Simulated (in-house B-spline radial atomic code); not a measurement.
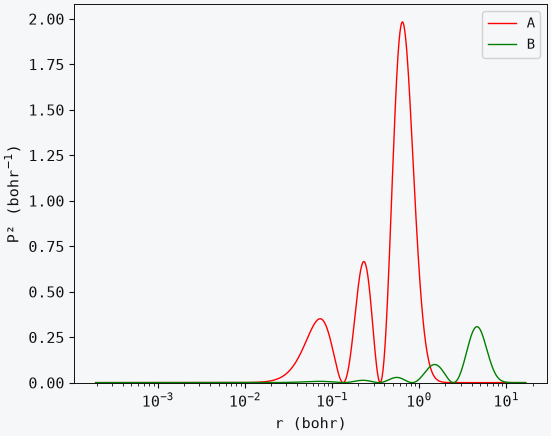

System: the lawrencium ion Lr³⁺, configuration [Xe] 4f14 5d9 5f14 6s2 6p6 7d1 (high spin). Theory: scalar-relativistic (spin-free one-electron X2C) LDA (Slater, VWN5), spin-polarised, spherical fractional occupations, Fermi nucleus, basis-set limit (computed with an in-house B-spline radial code). Radial functions and radii carry no picture-change correction.

The plot shows the radial probability densities P² of 7d up and 5d up.

### Which curve belongs to which orbital?

A is 5d up; B is 7d up. 5d up: outer maximum at 0.643 bohr, ⟨r⟩ = 0.699 bohr, 2 nodes, eigenvalue −197.6 eV; 7d up: outer maximum at 4.60 bohr, ⟨r⟩ = 4.78 bohr, 4 nodes, eigenvalue −13.6 eV.

Run time: the calculation behind this took 0.41 s on one thread (processor not recorded).
